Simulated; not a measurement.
ClCrHO3 (SMILES [O]=[Cr](=[O])([OH])[Cl])

```xyz
6

Cl    1.0278    0.5875   -1.8647
Cr    0.3546   -0.1822    0.0037
O    -0.1471   -1.6104   -0.2218
O     1.5195   -0.1890    0.9931
O    -0.9034    0.8006    0.6285
H    -1.8093    0.5295    0.4151
```

Geometry: PBE0-D4/def2-SVP.

All numbers below come from an electronic-structure code, isolated molecule in a Gaussian basis; Kohn-Sham density functional theory, functional PBE0.

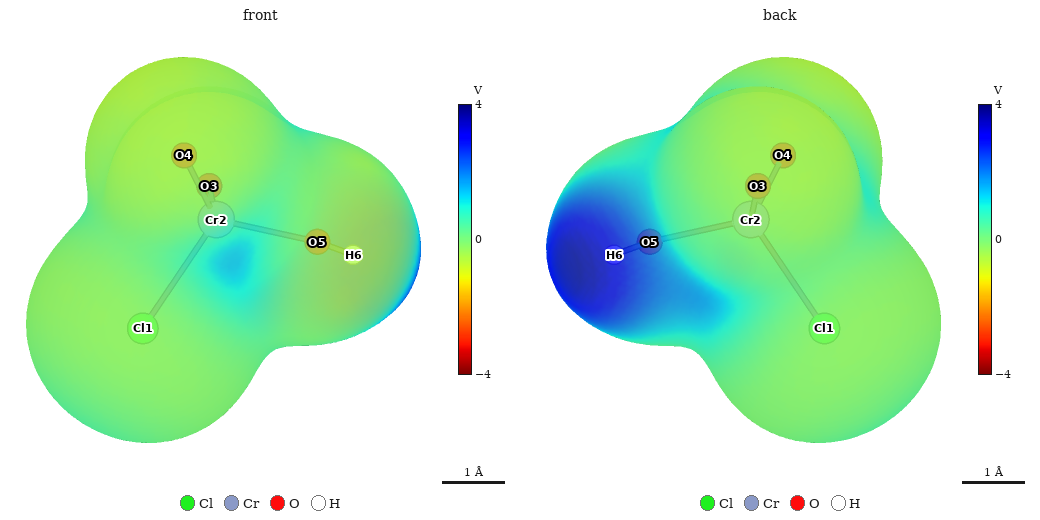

Figure 1. The electrostatic potential painted on the density surface at 0.002 e/bohr³, seen from the front and from behind; red is negative and blue positive.

> Describe the electrostatic potential map.

The most negative region (about −0.6 V, or −14 kcal/mol for a unit charge) lies over O4 and O5, the most positive (about +3.5 V, or +81 kcal/mol for a unit charge) over H6. Cl1 shows a σ-hole: about +0.3 V, or +7 kcal/mol for a unit charge at the tip opposite its bond, against about −0.2 V on its flanks.

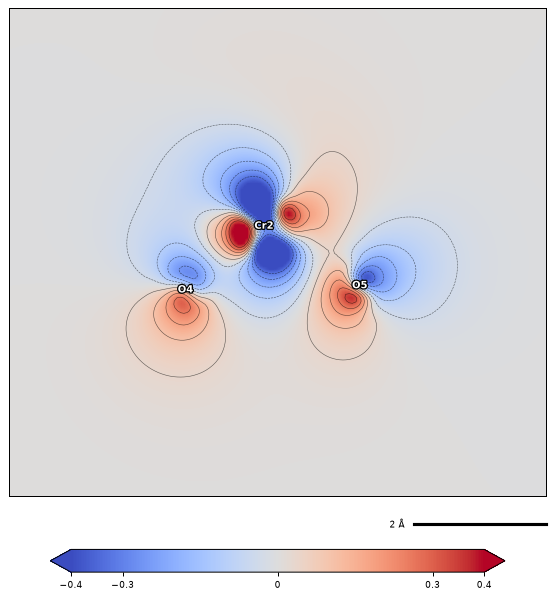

Figure 2. The LUMO on the plane of atoms O4, Cr2 and O5 (values in Å⁻³ᐟ²; the overall sign is arbitrary).

> Describe this orbital and give its energy.

Its weight (Hirshfeld) is mainly on Cr2 (about 60 %), O5 (about 10 %), O4 (about 10 %), Cl1 (about 10 %) and O3 (about 10 %). Its energy is −4.33 eV.

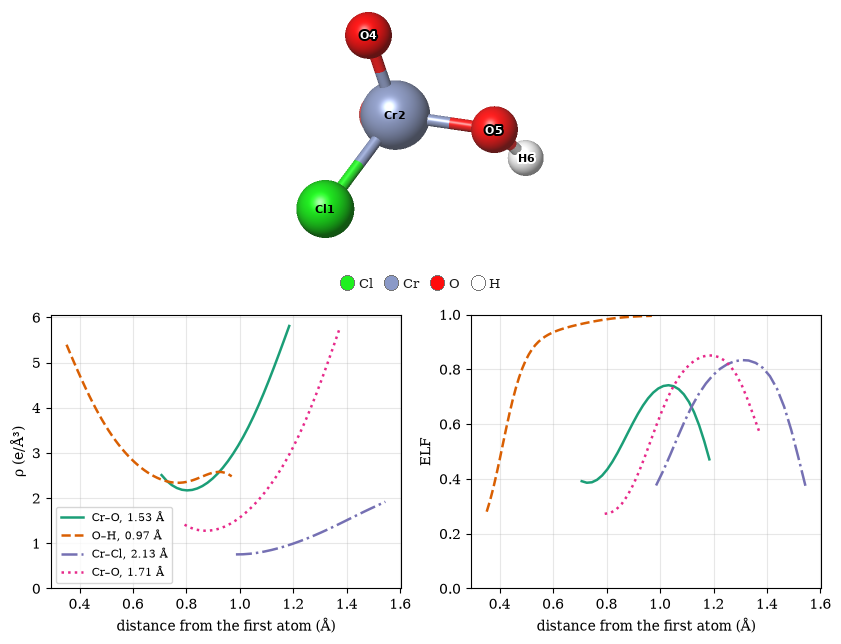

Figure 3. Total electron density and electron localisation function along straight lines between neighbouring atoms. The curves leave out the atomic cores. The structure is drawn too.

> What can be read from the curves?

Cr–O (1.53 Å): ρ at the midpoint is about 2.2 e/Å³; the ELF peaks at about 0.75 in the valence shell of O, 0.5 Å from its nucleus, and is about 0.40 at the midpoint.
O–H (0.97 Å): the density is about 3.7 e/Å³ at the midpoint; the ELF climbs to about 1 towards the hydrogen, as it does in any bond to H; an ordinary covalent bond to hydrogen.
Cr–Cl (2.13 Å): ρ is about 0.79 e/Å³ halfway; the ELF peaks at about 0.85 in the valence shell of Cl, 0.8 Å from its nucleus, and is about 0.55 at the midpoint.
Cr–O (1.71 Å): ρ is about 1.3 e/Å³ halfway; the ELF peaks at about 0.85 in the valence shell of O, 0.5 Å from its nucleus, and is about 0.30 at the midpoint.

The run behind this (6 atoms in its input) took 9.3 s of wall time on 2 threads of Arm Neoverse V2. The command was `dft run input.yaml --threads 2 --pin off --max-ram 5220MiB --events-out events.jsonl --progress --plain --runs-dir runs`. The host was shared with other jobs. The program was a development build.
